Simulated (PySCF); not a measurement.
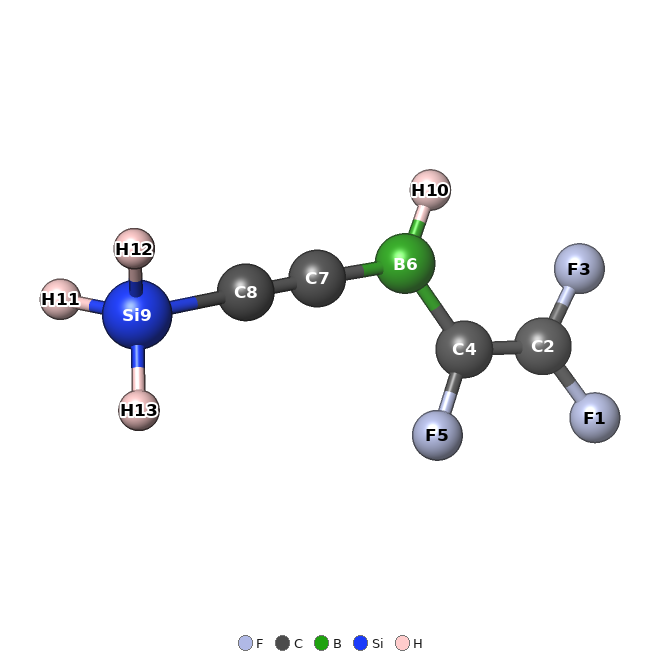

Computed geometry: GFN2-xTB optimisation. No frequency run is at hand to confirm it as a minimum. Method: B3LYP/pcJ-1 indirect spin-spin coupling, non-relativistic, gas phase (PySCF 2.14.0). Isotopes: 11B, 13C, 19F, 1H, 29Si.

Give the spin–spin coupling constants of these pairs, with the number of bonds between them: C8/Si9, F3/C4, F5/B6, F5/H10.

| pair | bonds apart | J (Hz) |
| --- | --- | --- |
| C8, Si9 | 1 | −83.9 |
| F3, C4 | 2 | 45.2 |
| F5, B6 | 2 | 14.8 |
| F5, H10 | 3 | 28.4 |

Density functionals are unreliable for couplings to fluorine, so those rows may be far off.

The geometry is semi-empirical. Around B, Si such bond lengths and angles can be off by a tenth of an ångström or more and by several degrees, and values that hang on the shape move with them.

Timing: the B3LYP/pcJ-1 indirect spin-spin coupling run behind this (13 atoms in its input) needed 2.9 min of wall time on one thread of Arm Neoverse N1, with a peak memory of 1.1 GiB. The host was shared with other jobs.
